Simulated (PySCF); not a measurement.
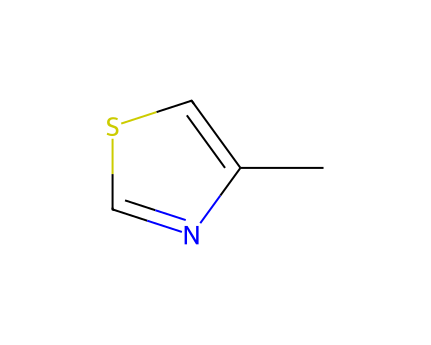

The drawing above gives the connectivity. Computed geometry: PBE0-D3(BJ)/def2-SVP optimisation. No frequency run is at hand to confirm it as a minimum.

What does the molecule look like in three dimensions?

Formula C₄H₅NS. As SMILES it reads `Cc1cscn1`. Independent rings (smallest set): 1 of 5 members, 1 of them aromatic. Coordination: 1 C tetrahedral; 3 C trigonal planar; 1 S bent; 1 N bent.

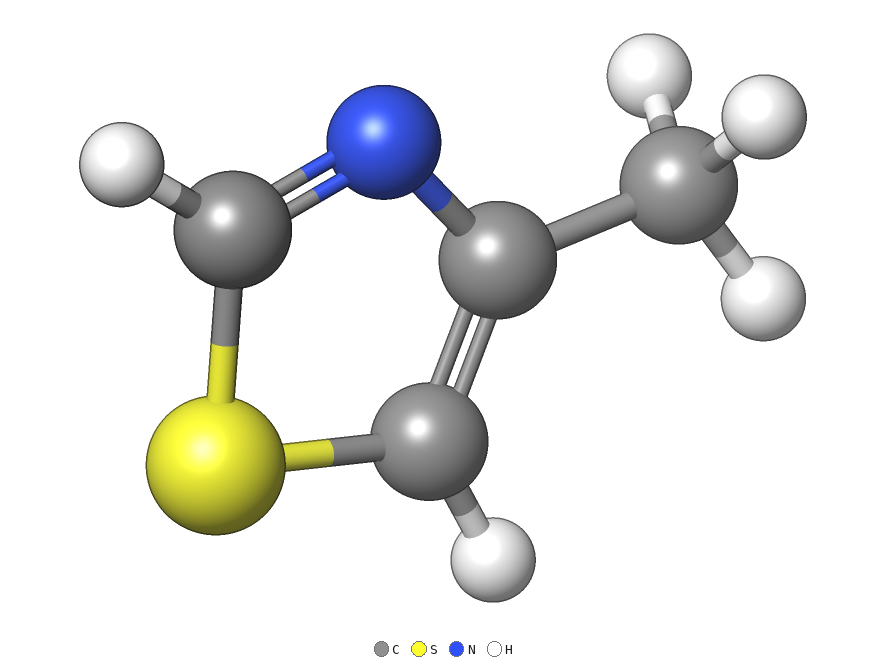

The PBE0-D3(BJ)/def2-SVP geometry optimisation behind this (11 atoms in its input) took 34 s of wall time on one thread of Intel Xeon Platinum 8488C, with a peak memory of 0.48 GiB. The host was shared, so the time is rough.
